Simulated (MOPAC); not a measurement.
Frequency calculation of CH2F2

System: CH2F2, SMILES FCF.
Method: PM6-DH+, closed shell, dispersion DH+ (MOPAC 23.2.5).

The geometry was optimised with PM6-DH+.

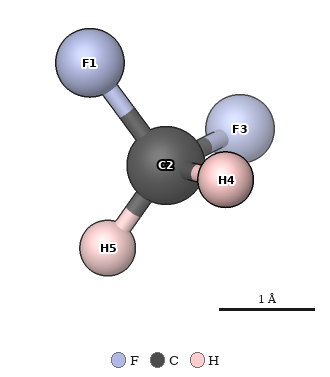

**Figure 1.** The structure as given in the input (ball-and-stick view, seen at a tilt; atoms are numbered from 1 in the order of the input).

Input (mol.mop):
```
PM6-DH+ FORCE SINGLET THERMO(298,398,100) THREADS=1 AUX(PRECISION=6)

FCF
F     -1.029890 +1     0.185942 +1     0.734091 +1
C      0.008432 +1    -0.018115 +1    -0.115250 +1
F      1.052724 +1    -0.179574 +1     0.735933 +1
H     -0.155134 +1    -0.952850 +1    -0.682610 +1
H      0.167837 +1     0.887012 +1    -0.729836 +1
```

Launch command:
```bash
mopac mol.mop
```

What the program printed:
```
MOPAC v23.2.5
PM6-DH+ CALCULATION RESULTS

 *  PM6-DH+    - CORRECT DISPERSION AND HYDROGEN BOND TERMS USING PM6-DH+
 *  SINGLET    - SPIN STATE DEFINED AS A SINGLET
 *  FORCE      - FORCE CALCULATION SPECIFIED
 *  THREADS=1  - MULTI-THREADING NOT USED
 *  AUX        - OUTPUT AUXILIARY INFORMATION
 *  THERMO     - THERMODYNAMIC QUANTITIES TO BE CALCULATED
PM6-DH+ FORCE SINGLET THERMO(298,398,100) THREADS=1 AUX(PRECISION=6)

 FCF
   ATOM   CHEMICAL          X               Y               Z
  NUMBER   SYMBOL      (ANGSTROMS)     (ANGSTROMS)     (ANGSTROMS)

     1       F         -1.02989000  *   0.18594200  *   0.73409100  *
     2       C          0.00843200  *  -0.01811500  *  -0.11525000  *
     3       F          1.05272400  *  -0.17957400  *   0.73593300  *
     4       H         -0.15513400  *  -0.95285000  *  -0.68261000  *
     5       H          0.16783700  *   0.88701200  *  -0.72983600  *

          CARTESIAN COORDINATES

    NO.       ATOM           X           Y           Z

     1         F         -1.0299      0.1859      0.7341
     2         C          0.0084     -0.0181     -0.1153
     3         F          1.0527     -0.1796      0.7359
     4         H         -0.1551     -0.9529     -0.6826
     5         H          0.1678      0.8870     -0.7298

 "Third-Generation Hydrogen-Bonding Corrections for Semiempirical QM Methods and Force Fields"

           Empirical Formula: C H2 F2  =     5 atoms

      MOLECULAR POINT GROUP   :   C2v

 SINGLET STATE CALCULATION

      RHF CALCULATION, NO. OF DOUBLY OCCUPIED LEVELS = 10

          HEAT OF FORMATION =    -104.747573 KCALS/MOLE

          CARTESIAN COORDINATE DERIVATIVES

   NUMBER  ATOM         X            Y            Z

     1       F     -0.000211    -0.001739     0.000926
     2       C      0.000098     0.002765    -0.000303
     3       F      0.001165    -0.000614    -0.000605
     4       H     -0.001297    -0.000631     0.000501
     5       H      0.000244     0.000219    -0.000519

 DIPOLE           X         Y         Z       TOTAL
 POINT-CHG.     1.414    -1.758     0.000     2.256
 HYBRID        -0.156     0.194    -0.000     0.249
 SUM            1.258    -1.564     0.000     2.007

          GRADIENT NORM =   0.00406

          MOLECULAR WEIGHT =   52.02

          ROTATIONAL CONSTANTS IN CM(-1)

          A =    1.48806906   B =    0.38114035   C =    0.32394370

           PRINCIPAL MOMENTS OF INERTIA IN UNITS OF 10**(-40)*GRAM-CM**2

          A =       18.8115   B =       73.4447   C =       86.4124

          ORIENTATION OF MOLECULE IN FORCE CALCULATION

    NO.       ATOM         X         Y         Z

     1          F      -0.9818   -0.4662   -0.0000
     2          C       0.3750   -0.4662   -0.0000
     3          F       0.6656    0.8592   -0.0000
     4          H       0.7456   -0.9268    0.9343
     5          H       0.7456   -0.9268   -0.9343

    FIRST DERIVATIVES WILL BE USED IN THE CALCULATION OF SECOND DERIVATIVES

          ESTIMATED TIME TO COMPLETE CALCULATION =        0.23 SECONDS

    FOR POINT-GROUP C2v  THERE ARE   4 UNIQUE SYMMETRY FUNCTIONS.

 STEP:   1 TIME =     0.00 SECS, INTEGRAL =      0.00 TIME LEFT: 172799.99
 STEP:   2 TIME =     0.00 SECS, INTEGRAL =      0.01 TIME LEFT: 172799.98
 STEP:   3 TIME =     0.00 SECS, INTEGRAL =      0.01 TIME LEFT: 172799.98
 STEP:   4 TIME =     0.00 SECS, INTEGRAL =      0.02 TIME LEFT: 172799.98
 STEP:   5 TIME =     0.00 SECS, INTEGRAL =      0.02 TIME LEFT: 172799.97
 STEP:   6 TIME =     0.00 SECS, INTEGRAL =      0.02 TIME LEFT: 172799.97
 STEP:   7                       INTEGRAL =      0.02 TIME LEFT: 172799.97
 STEP:   8                       INTEGRAL =      0.02 TIME LEFT: 172799.97
 STEP:   9                       INTEGRAL =      0.02 TIME LEFT: 172799.97
 STEP:  10 TIME =     0.00 SECS, INTEGRAL =      0.03 TIME LEFT: 172799.96
 STEP:  11 TIME =     0.00 SECS, INTEGRAL =      0.03 TIME LEFT: 172799.96
 STEP:  12 TIME =     0.00 SECS, INTEGRAL =      0.04 TIME LEFT: 172799.96
 STEP:  13                       INTEGRAL =      0.04 TIME LEFT: 172799.96
 STEP:  14                       INTEGRAL =      0.04 TIME LEFT: 172799.96
 STEP:  15                       INTEGRAL =      0.04 TIME LEFT: 172799.96

(To convert to Hartree/Bohr^2, multiply by (10^(-21) x N x a0^2)/(4.184 x 627.51) =  0.0642)

           FORCE MATRIX IN MILLIDYNES/ANGSTROM

                  F  1       C  2       F  3       H  4       H  5
 ------------------------------------------------------------------
     F    1   7.589993
     C    2   5.757655  13.006259
     F    3   1.531867   5.758597   7.589993
     H    4   0.716431   3.286567   0.716655   4.075172
     H    5   0.715136   3.286352   0.714945   0.380668   4.075172

          HEAT OF FORMATION =    -104.747573 KCALS/MOLE

          ZERO POINT ENERGY      18.451 KCAL/MOL

           NORMAL COORDINATE ANALYSIS (Total motion = 1 Angstrom)

   Root No.       1         2         3         4         5         6         7         8

                 1 A1      1 B1      1 A2      1 B2      2 A1      3 A1      2 B2      2 B1

                 508.4    1010.3    1086.6    1187.5    1206.2    1293.7    1300.7    2638.1

           1   -0.1228   -0.0000    0.0000    0.0751    0.0961    0.0247   -0.0314   -0.0000
           2   -0.1870    0.0000   -0.0000   -0.0086   -0.0017   -0.0005   -0.0090    0.0000
           3    0.0000   -0.0282   -0.0224    0.0000   -0.0000    0.0000    0.0000   -0.0017
           4   -0.1170   -0.0000    0.0000   -0.0823   -0.0899   -0.0662    0.1248   -0.0000
           5    0.1454   -0.0000    0.0000   -0.0662    0.1118    0.0823    0.1004   -0.0000
           6   -0.0000    0.1166   -0.0000   -0.0000   -0.0000   -0.0000   -0.0000   -0.0590
           7    0.2089    0.0000   -0.0000    0.0077   -0.0189   -0.0048   -0.0155    0.0000
           8    0.0799   -0.0000    0.0000    0.0752   -0.0942   -0.0243   -0.0288   -0.0000
           9    0.0000   -0.0282    0.0224   -0.0000    0.0000   -0.0000   -0.0000   -0.0017
          10   -0.1146    0.2380    0.3721   -0.2895   -0.1918    0.2069   -0.3017    0.1697
          11    0.1425   -0.2958    0.2994   -0.2329    0.2384   -0.2571   -0.2427   -0.2110
          12    0.0058   -0.1638   -0.0000    0.0000    0.1293   -0.2637    0.0000    0.3828
          13   -0.1146   -0.2380   -0.3721   -0.2895   -0.1918    0.2069   -0.3017   -0.1697
          14    0.1425    0.2958   -0.2994   -0.2329    0.2384   -0.2571   -0.2427    0.2110
          15   -0.0058   -0.1638    0.0000    0.0000   -0.1293    0.2637    0.0000    0.3828

   Root No.       9

                 4 A1

                2675.1

           1   -0.0026
           2    0.0006
           3   -0.0000
           4   -0.0229
           5    0.0285
           6    0.0000
           7    0.0000
           8    0.0027
           9    0.0000
          10    0.1612
          11   -0.2003
          12    0.4042
          13    0.1612
          14   -0.2003
          15   -0.4042

           MASS-WEIGHTED COORDINATE ANALYSIS (NORMAL COORDINATES)

   Root No.       1         2         3         4         5         6         7         8

                 1 A1      1 B1      1 A2      1 B2      2 A1      3 A1      2 B2      2 B1

                 508.4    1010.3    1086.6    1187.5    1206.2    1293.7    1300.7    2638.1

           1   -0.3464   -0.0000    0.0000    0.4125    0.4623    0.1500   -0.1698   -0.0000
           2   -0.5275    0.0000   -0.0000   -0.0472   -0.0084   -0.0029   -0.0483    0.0000
           3    0.0000   -0.1674   -0.1410    0.0000   -0.0000    0.0000    0.0000   -0.0104
           4   -0.2624   -0.0000    0.0000   -0.3596   -0.3440   -0.3191    0.5361   -0.0000
           5    0.3262   -0.0000    0.0000   -0.2893    0.4276    0.3967    0.4313   -0.0000
           6   -0.0000    0.5509   -0.0000   -0.0000   -0.0000   -0.0000   -0.0000   -0.2935
           7    0.5894    0.0000   -0.0000    0.0423   -0.0908   -0.0293   -0.0836    0.0000
           8    0.2254   -0.0000    0.0000    0.4130   -0.4534   -0.1471   -0.1555   -0.0000
           9    0.0000   -0.1674    0.1410   -0.0000    0.0000   -0.0000   -0.0000   -0.0104
          10   -0.0745    0.3257    0.5399   -0.3664   -0.2126    0.2888   -0.3754    0.2447
          11    0.0926   -0.4049    0.4343   -0.2947    0.2643   -0.3590   -0.3020   -0.3041
          12    0.0038   -0.2242   -0.0000    0.0000    0.1433   -0.3682    0.0000    0.5518
          13   -0.0745   -0.3257   -0.5399   -0.3664   -0.2126    0.2888   -0.3754   -0.2447
          14    0.0926    0.4049   -0.4343   -0.2947    0.2643   -0.3590   -0.3020    0.3041
          15   -0.0038   -0.2242    0.0000    0.0000   -0.1433    0.3682    0.0000    0.5518

   Root No.       9

                 4 A1

                2675.1

           1   -0.0166
           2    0.0036
           3   -0.0000
           4   -0.1146
           5    0.1425
           6    0.0000
           7    0.0000
           8    0.0170
           9    0.0000
          10    0.2338
          11   -0.2906
          12    0.5864
          13    0.2338
          14   -0.2906
          15   -0.5864

          DESCRIPTION OF VIBRATIONS

 VIBRATION          1    1A1         ATOM PAIR     ENERGY CONTRIBUTION    RADIAL
 FREQUENCY           508.44         F 1 -- F 3         +28.8% (111.7%)    100.0%
 TRANSITION DIPOLE   0.6701         C 2 -- F 3         +19.2% ( 91.3%)      1.0%
 TRAVEL (Ang.)       0.1440         F 1 -- C 2         +19.2% ( 91.3%)      1.0%
 REDUCED MASS        6.3949         C 2 -- H 5         +16.4% ( 84.2%)     29.7%
 EFFECTIVE MASS     19.6573         C 2 -- H 4         +16.4% ( 84.2%)     29.7%
 FORCE CONSTANT      0.9740

 VIBRATION          2    1B1         ATOM PAIR     ENERGY CONTRIBUTION    RADIAL
 FREQUENCY          1010.26         C 2 -- H 4         +35.4% ( 83.4%)     16.3%
 TRANSITION DIPOLE   0.0950         C 2 -- H 5         +35.4% ( 83.4%)     16.3%
 TRAVEL (Ang.)       0.2230         C 2 -- F 3         +14.5% ( 53.4%)      0.0%
 REDUCED MASS        1.3426         F 1 -- C 2         +14.5% ( 53.4%)      0.0%
 EFFECTIVE MASS      4.7789
 FORCE CONSTANT      0.8074

 VIBRATION          3    1A2         ATOM PAIR     ENERGY CONTRIBUTION    RADIAL
 FREQUENCY          1086.57         C 2 -- H 4         +49.8% ( 71.9%)      0.0%
 TRANSITION DIPOLE   0.0000         C 2 -- H 5         +49.8% ( 71.9%)      0.0%
 TRAVEL (Ang.)       0.3597         F 1 -- F 3          +0.2% (  4.0%)      0.0%
 REDUCED MASS        0.4797
 EFFECTIVE MASS      1.2944
 FORCE CONSTANT      0.3337

 VIBRATION          4    1B2         ATOM PAIR     ENERGY CONTRIBUTION    RADIAL
 FREQUENCY          1187.46         F 1 -- C 2         +25.5% ( 61.0%)     91.0%
 TRANSITION DIPOLE   0.7756         C 2 -- F 3         +25.5% ( 61.0%)     91.0%
 TRAVEL (Ang.)       0.1790         C 2 -- H 5         +19.7% ( 53.6%)      0.0%
 REDUCED MASS        1.7727         C 2 -- H 4         +19.7% ( 53.6%)      0.0%
 EFFECTIVE MASS      9.0436
 FORCE CONSTANT      1.4728

 VIBRATION          5    2A1         ATOM PAIR     ENERGY CONTRIBUTION    RADIAL
 FREQUENCY          1206.23         F 1 -- C 2         +28.1% ( 70.1%)     77.4%
 TRANSITION DIPOLE   0.6327         C 2 -- F 3         +28.1% ( 70.1%)     77.4%
 TRAVEL (Ang.)       0.1397         C 2 -- H 5         +15.5% ( 52.0%)     84.3%
 REDUCED MASS        2.8638         C 2 -- H 4         +15.5% ( 52.0%)     84.3%
 EFFECTIVE MASS     11.8710         F 1 -- F 3         +12.8% ( 47.3%)    100.0%
 FORCE CONSTANT      2.4550

 VIBRATION          6    3A1         ATOM PAIR     ENERGY CONTRIBUTION    RADIAL
 FREQUENCY          1293.69         C 2 -- H 4         +32.7% ( 67.3%)      4.0%
 TRANSITION DIPOLE   0.1166         C 2 -- H 5         +32.7% ( 67.3%)      4.0%
 TRAVEL (Ang.)       0.2207         C 2 -- F 3         +16.5% ( 47.8%)     58.0%
 REDUCED MASS        1.0701         F 1 -- C 2         +16.5% ( 47.8%)     58.0%
 EFFECTIVE MASS      4.5690
 FORCE CONSTANT      1.0552

 VIBRATION          7    2B2         ATOM PAIR     ENERGY CONTRIBUTION    RADIAL
 FREQUENCY          1300.72         C 2 -- H 5         +29.8% ( 76.3%)      0.0%
 TRANSITION DIPOLE   0.7585         C 2 -- H 4         +29.8% ( 76.3%)      0.0%
 TRAVEL (Ang.)       0.1352         F 1 -- C 2         +19.7% ( 62.1%)     68.4%
 REDUCED MASS        2.8377         C 2 -- F 3         +19.7% ( 62.1%)     68.4%
 EFFECTIVE MASS      6.9315
 FORCE CONSTANT      2.8287

 VIBRATION          8    2B1         ATOM PAIR     ENERGY CONTRIBUTION    RADIAL
 FREQUENCY          2638.06         C 2 -- H 4         +49.0% ( 72.3%)     98.3%
 TRANSITION DIPOLE   0.5765         C 2 -- H 5         +49.0% ( 72.3%)     98.3%
 TRAVEL (Ang.)       0.2239         C 2 -- F 3          +1.0% ( 10.6%)      0.0%
 REDUCED MASS        0.5098         F 1 -- C 2          +1.0% ( 10.6%)      0.0%
 EFFECTIVE MASS      1.5023
 FORCE CONSTANT      2.0903

 VIBRATION          9    4A1         ATOM PAIR     ENERGY CONTRIBUTION    RADIAL
 FREQUENCY          2675.09         C 2 -- H 4         +49.5% ( 69.5%)     96.3%
 TRANSITION DIPOLE   0.3843         C 2 -- H 5         +49.5% ( 69.5%)     96.3%
 TRAVEL (Ang.)       0.2283         C 2 -- F 3          +0.5% (  7.1%)     33.3%
 REDUCED MASS        0.4837         F 1 -- C 2          +0.5% (  7.1%)     33.3%
 EFFECTIVE MASS      1.2042
 FORCE CONSTANT      2.0393

      SYMMETRY NUMBER FOR POINT-GROUP C2v =  2

          SYSTEM IS A GROUND STATE

 FCF

          MOLECULE IS NOT LINEAR

          THERE ARE  9 GENUINE VIBRATIONS IN THIS SYSTEM
          THIS THERMODYNAMICS CALCULATION IS LIMITED TO
          MOLECULES WHICH HAVE NO INTERNAL ROTATIONS

                    CALCULATED THERMODYNAMIC PROPERTIES
                                          *
   TEMP. (K)   PARTITION FUNCTION   H.O.F.    ENTHALPY  HEAT CAPACITY ENTROPY
                                   KCAL/MOL   CAL/MOLE    CAL/K/MOL  CAL/K/MOL

 298.00  VIB.     0.1119D+01                   210.6464     2.6007     0.9309
         ROT.     0.6163D+04                   888.2803     2.9808    20.3218
         INT.     0.6899D+04                  1098.9267     5.5815    21.2527
         TRA.     0.3628D+27                  1480.4672     4.9680    37.7679
         TOT.                     -104.748    2579.3939    10.5495    59.0206

 298.00  VIB.     0.1119D+01                   210.6464     2.6007     0.9309
         ROT.     0.6163D+04                   888.2803     2.9808    20.3218
         INT.     0.6899D+04                  1098.9267     5.5815    21.2527
         TRA.     0.3628D+27                  1480.4672     4.9680    37.7679
         TOT.                     -104.748    2579.3939    10.5495    59.0206

 398.00  VIB.     0.1303D+01                   575.9139     4.7162     1.9730
         ROT.     0.9512D+04                  1186.3609     2.9808    21.1843
         INT.     0.1240D+05                  1762.2748     7.6970    23.1573
         TRA.     0.5599D+27                  1977.2682     4.9680    39.2054
         TOT.                     -103.587    3739.5431    12.6651    62.3628

   *: NOTE: HEATS OF FORMATION ARE RELATIVE TO THE
            ELEMENTS IN THEIR STANDARD STATE AT 298K
              (=  Standard Enthalpy of Formation).

            Hvib:  Zero-point energy is not included.
                   frequencies of less than zero cm-1 are not included.
            Hrot = (3/2)RT
            Htra = (3/2)RT + pV = (5/2)RT

            Heat capacity is Cp, not Cv

           FORCE CONSTANT IN CARTESIAN COORDINATES (Millidynes/A)

    ATOM   CHEMICAL       X               Y               Z
   NUMBER   SYMBOL  FORCE CONSTANT  FORCE CONSTANT  FORCE CONSTANT

      1       F        7.503607        0.887425        0.592507
      2       C        7.948697        8.032316        6.436189
      3       F        1.316499        7.074533        0.592507
      4       H        1.125001        1.326778        2.902512
      5       H        1.124999        1.326779        2.902512

 *                    *
 * JOB ENDED NORMALLY *
 *                    *

 TOTAL JOB TIME:             0.05 SECONDS

 == MOPAC DONE ==
```

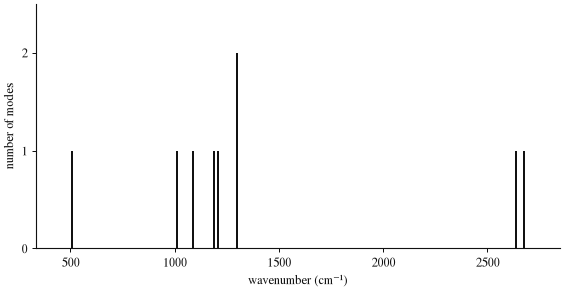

**Figure 2.** Harmonic vibrational wavenumbers from the force constants; neighbouring modes closer than 10 cm⁻¹ are counted in one stick. 9 modes from 508 to 2675 cm⁻¹, none imaginary.

Results in brief:

```json
{"quantity": "outcome", "value": "converged"}
{"quantity": "heat of formation", "value": "−104.75 kcal/mol"}
{"quantity": "basis functions", "value": "14"}
{"quantity": "zero-point energy", "value": "0.029403 hartree"}
{"quantity": "wavenumbers, lowest and highest", "value": "508 and 2675 cm⁻¹"}
{"quantity": "hardware", "value": "1 thread of Arm Neoverse N1, 16 GiB of memory available, shared host"}
{"quantity": "peak memory", "value": "0.07 GiB"}
```

MOPAC's energies along a path are heats of formation.
